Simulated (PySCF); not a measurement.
# TiMeCl3 (CH₃Cl₃Ti): electronic structure

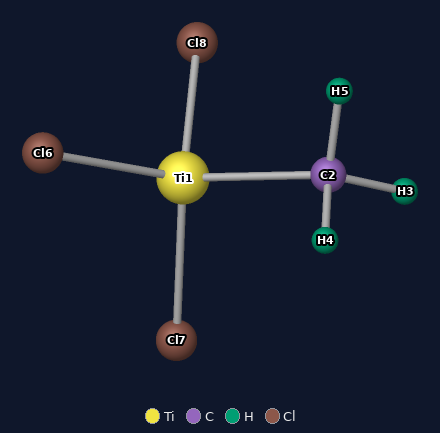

The molecule, with its atoms numbered as below. No frequency check shows the geometry to be a minimum.

Coordinates in Å:

```
Ti1     -0.0006    0.0001    0.1477
C2       0.0032    0.0002    2.1972
H3      -0.5585   -0.8620    2.5912
H4      -0.4652    0.9160    2.5910
H5       1.0279   -0.0537    2.5903
Cl6      1.0262    1.7554   -0.4752
Cl7     -2.0337    0.0111   -0.4735
Cl8      1.0070   -1.7667   -0.4750
```

Part 1: Bonding charge

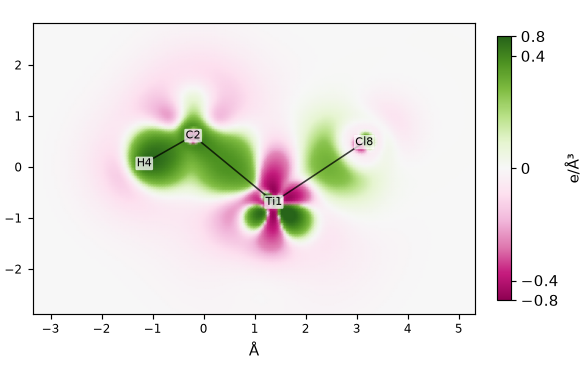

Deformation density (molecule less spherical, spin-averaged free atoms) in the plane of Ti1, C2, H4 and Cl8; colour scale in e/Å³, logarithmic beyond ±0.1; green: gain, pink: loss.

Level of theory: PBE0/def2-SVP (PySCF), at a geometry from GFN2-xTB. This is a single-reference result, which may miss multireference character in this system.

Question: Describe the bonding that the map shows.

Answer: C2–H4: +0.60 e/Å³ at the bond critical point (bond length 1.10 Å, Mayer order 0.9). Ti1–C2: +0.31 e/Å³ at the bond critical point (bond length 2.05 Å, Mayer order 1.1). Ti1–Cl8: +0.10 e/Å³ at the bond critical point (bond length 2.13 Å, Mayer order 1.3). In all, 1.6 electrons gather in the regions of gain relative to the promolecule. A small or negative value marks a very polar bond, one between electron-rich atoms, whose free-atom densities already overlap strongly, a long bond to a heavier atom, or a closed-shell contact such as a hydrogen bond.

Part 2: Bond critical points

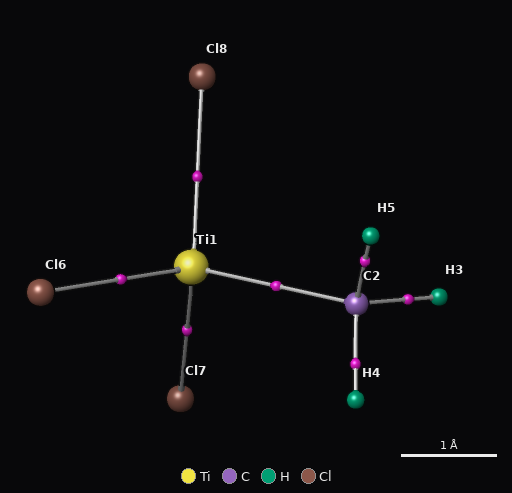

Molecular graph of the electron density (QTAIM): bond paths, bond critical points (magenta), ring points (cyan, if any); weak paths are dashed.

Question: How many critical points of each kind are there, and does the count close?

Answer: 8 nuclei, 7 bond, 0 ring and 0 cage critical points: 8 − 7 + 0 − 0 = 1, as the Poincaré–Hopf relation requires.

Question: What does the calculation give at each kind of bond critical point?

Answer:
```
             bond  length (Å)  ρ (a.u.)  ∇²ρ (a.u.)     ε  H (a.u.)
  C2–H5 (3 alike)       1.099     0.263       −0.92  0.03    −0.276
           Ti1–C2       2.050     0.122        0.00  0.00    −0.062
Ti1–Cl7 (3 alike)       2.126     0.108       +0.32  0.02    −0.032
```

Question: What kind of interaction is C2–H5?

Answer: Shared-shell (covalent): ρ = 0.263, ∇²ρ = −0.92, H = −0.276 a.u.

Part 3: Local ionisation energy

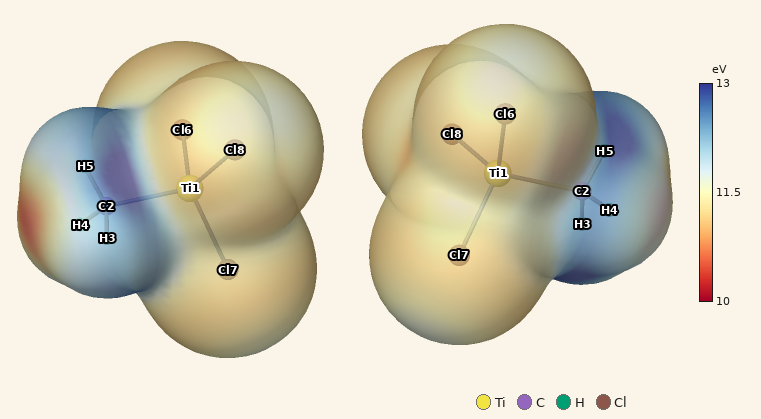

Average local ionisation energy on the surface of electron density 0.001 a.u. (back view left, front view right).

Question: Where are the most loosely bound electrons on this surface?

Answer: The lowest value is 10.5 eV, near H3 (1.79 Å), H5 (1.90 Å), H4 (1.96 Å) and C2 (1.97 Å). Further minima include 11.0 eV, 2.2 Å from Ti1; 11.1 eV, 2.0 Å from Cl8, and at like points elsewhere; 11.1 eV, 2.0 Å from Cl8. For comparison, the highest occupied orbital lies at −8.8 eV.

Question: What volume does the surface enclose, and what is the dipole moment?

Answer: About 146 Å³; the dipole moment is 1.4 D.

The PySCF run shown took 24 s on 1 thread of Intel(R) Xeon(R) Platinum 8259CL CPU @ 2.50GHz (Skylake/Cascade Lake), on a shared host.
